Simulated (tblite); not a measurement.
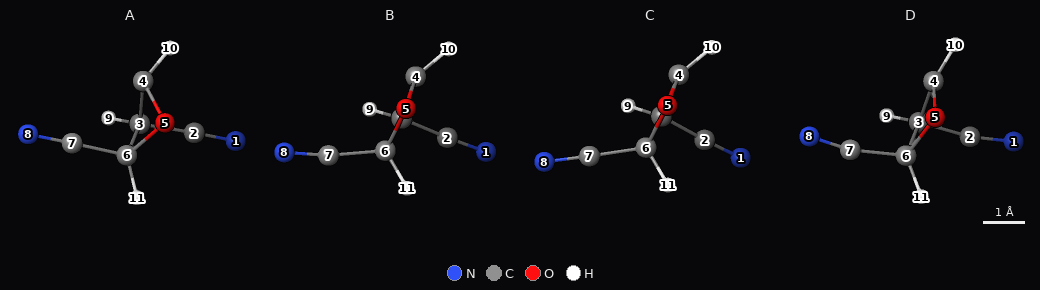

4 geometries from one relaxation of C₅H₃N₂O (multiplicity 2), in shuffled order. A ball-and-stick model, seen at a tilt.

These are results of GFN2-xTB geometry optimisation, gas phase (tblite), not measurements. 

Order the frames from highest to lowest energy.

A, D, B, C. They are steps 0, 12, 20, 56, at +1.351 eV, +0.231 eV, +0.061 eV relative to the last. The atom that moves furthest after the best rigid fit is N8 (0.80 Å). By element the largest moves are N 0.80 Å, O 0.67 Å, H 0.57 Å, C 0.42 Å. Among the contacts that change: C3–C6 1.500 → 1.557 Å, C2–C3 1.479 → 1.440 Å, C3–C4 1.541 → 1.503 Å, C7–N8 1.174 → 1.142 Å. Among the angles between lasting bonds that change: C3–C4–H10 114.0° → 131.5°, C3–C4–O5 84.3° → 95.1°, C4–O5–C6 85.2° → 91.5°. Among other motions, torsion angles change about O5–C6 by about 40°, C3–C6 by about 40°, C3–C4 by about 20°. After 56 geometry steps the energy has fallen by 1.351 eV. The run took 0.34 s on 1 thread of Intel(R) Xeon(R) Processor @ 2.70GHz (shared host).
